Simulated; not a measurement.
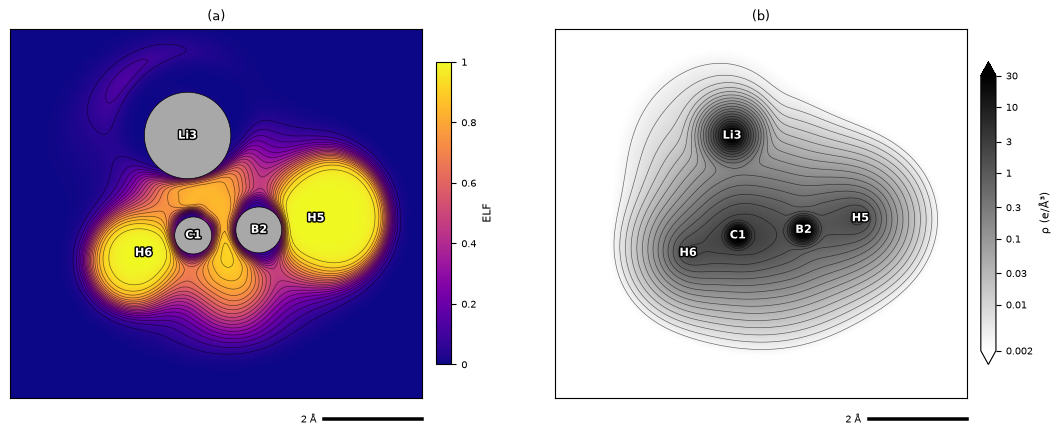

Figure. CH₂BLiMg. (a) ELF; (b) total electron density on the plane of atoms C1, Li3 and B2. Grey discs cover the atomic cores in the ELF map.

Geometry: B3LYP-D3(BJ)/def2-SVP.

All numbers below come from isolated molecule in a Gaussian basis; Kohn-Sham density functional theory, functional PBE0.

```xyz
6

C    -0.5969    1.4977    2.6785
B    -1.7403    1.6696    2.0025
Li   -1.1022   -0.4606    2.9230
Mg   -1.6592    1.2316    5.2790
H    -2.8245    1.7110    1.5214
H     0.4200    1.5923    3.0415
```

### Describe what can be read from this map.

- Atoms in the plane: C, B, Li and H.
- C–B (1.34 Å): ρ is about 1.9 e/Å³ halfway; the ELF peaks at about 0.85 between the atoms: a covalent bond.
- C–Li (2.04 Å): ρ is about 0.38 e/Å³ halfway; the ELF peaks at about 0.85 in the valence shell of C, 0.7 Å from its nucleus, and is about 0.80 at the midpoint.
- Li–B (2.41 Å): ρ at the midpoint is about 0.31 e/Å³; the ELF peaks at about 0.80 in the valence shell of B, 1.2 Å from its nucleus, and is about 0.80 at the midpoint.
- C–H (1.08 Å): ρ is about 2 e/Å³ halfway; the ELF climbs to about 1 towards the hydrogen, as it does in any bond to H (an ordinary covalent bond to hydrogen).
- B–H (1.19 Å): ρ at the midpoint is about 1.3 e/Å³; the ELF climbs to about 1 towards the hydrogen; an ordinary covalent bond to hydrogen.

Cost: the run behind this (6 atoms in its input) took 9 s of wall time on one thread of Intel Xeon at 2.5 GHz (Skylake/Cascade Lake). The command was `dft run input.yaml --threads 1 --pin off --max-ram 2610MiB --events-out events.jsonl --progress --plain --runs-dir runs`. The host was shared with other jobs. The program was a development build.
